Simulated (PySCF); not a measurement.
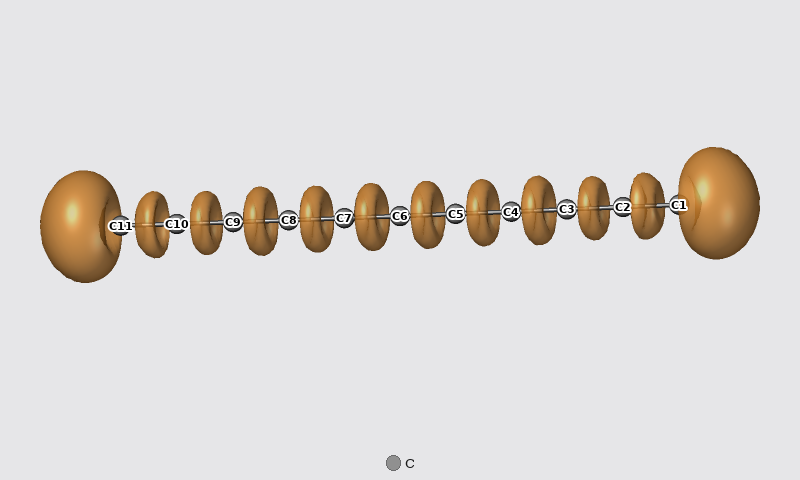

Figure 1: C11. Isosurface of the ELF at 0.8 (orange), seen from one side. Only the valence region is drawn (cores and ρ < 0.01 e/Å³ removed).

Geometry: PBE0-D3(BJ)/def2-SVP.

All numbers below come from PBE0/pcSseg-1, SCF density, gas phase, non-relativistic in PySCF 2.14.0.

```xyz
11

C     5.4557   -3.1398    1.5034
C     4.3588   -2.5121    1.2382
C     3.2571   -1.8827    0.9684
C     2.1730   -1.2626    0.7021
C     1.0847   -0.6340    0.4307
C     0.0000   -0.0085    0.1594
C    -1.0844    0.6183   -0.1105
C    -2.1725    1.2474   -0.3796
C    -3.2509    1.8766   -0.6473
C    -4.3468    2.5161   -0.9157
C    -5.4370    3.1549   -1.1795
```

> Where are the electrons localised?

The surface consists of ten regions between bonded C–C atoms (shared pairs) and two lobes on C, pointing away from the bonds (lone pairs).

Values along some short contacts:
C–C (1.28 Å): the ELF peaks at about 0.90 between the atoms; a short, multiple covalent bond.

The PBE0/pcSseg-1 NMR shielding run behind this (11 atoms in its input) took 36 s of wall time on one thread of AMD EPYC 7R43, with a peak memory of 1.3 GiB. The host was shared, so the time is rough.
